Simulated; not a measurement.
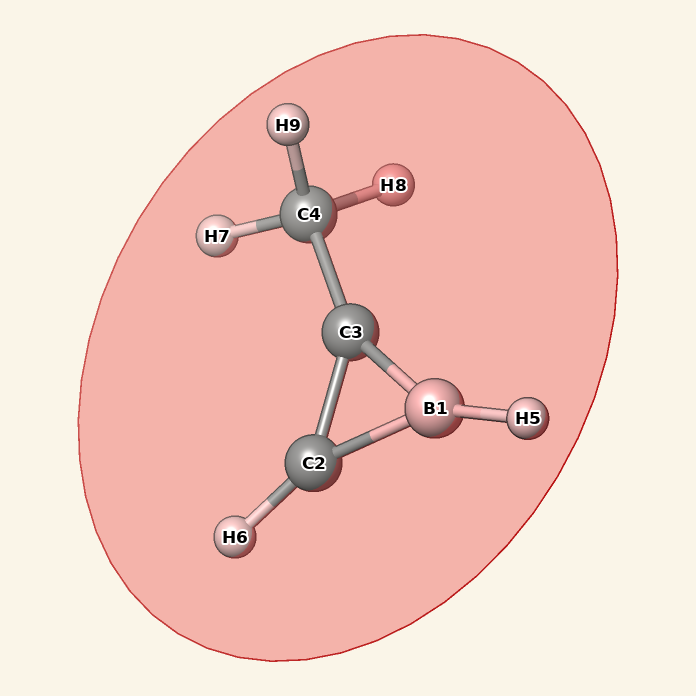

A disc through the centre of mass is drawn in. Depth is shown by fading: the farther an atom, the more it takes the colour of the background. The computed structure is the end point of a PBE0-D4/def2-TZVP optimisation. No frequency run is at hand to confirm it as a minimum.

Q: Is the plane of the disc a mirror plane of the structure?

A: Yes. The reflection leaves B1, C2, C3, C4, H5, H6, H7 in place and moves H8 ↔ H9. The point group is Cs.

Timing: the PBE0-D4/def2-TZVP run behind this (9 atoms in its input) took 28 s on 2 threads of Intel Xeon Platinum 8259CL. The host was shared, and the program was a development build.
